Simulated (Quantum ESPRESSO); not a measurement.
# Band gap under strain: F-CC-F chair monolayer

Runs of an F-CC-F chair monolayer, by LDA in Quantum ESPRESSO; each point is a run of its own.

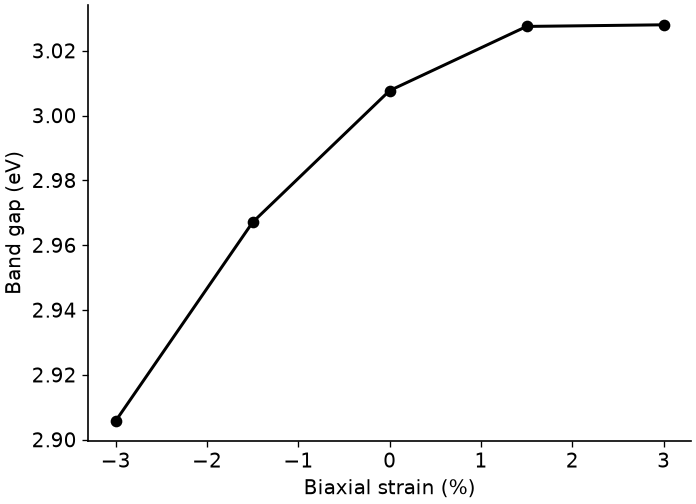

The gap is 3.01 eV in the starting cell, from which the strain counts, 2.91 eV at −3 % and 3.03 eV at +3 %. Among these cells the one at −1.5 % has the lowest energy, so the starting cell isn't quite the equilibrium of this functional. The gaps are taken between the mesh's k-points, so a finer mesh can make them a little smaller.

| Biaxial strain (%) | Band gap (eV) |
| --- | --- |
| −3 | 2.91 |
| −1.5 | 2.97 |
| 0 | 3.01 |
| 1.5 | 3.03 |
| 3 | 3.03 |

Unless a measurement is named, the values are calculated.

The run (Quantum ESPRESSO, whole script of 5 runs, LDA, CF, k-mesh 18×18×1, cutoff 40 Ry) took 1.9 min on 2 MPI ranks of Arm Neoverse V2, shared host.

[This study's Quantum ESPRESSO runs used version 7.5.]
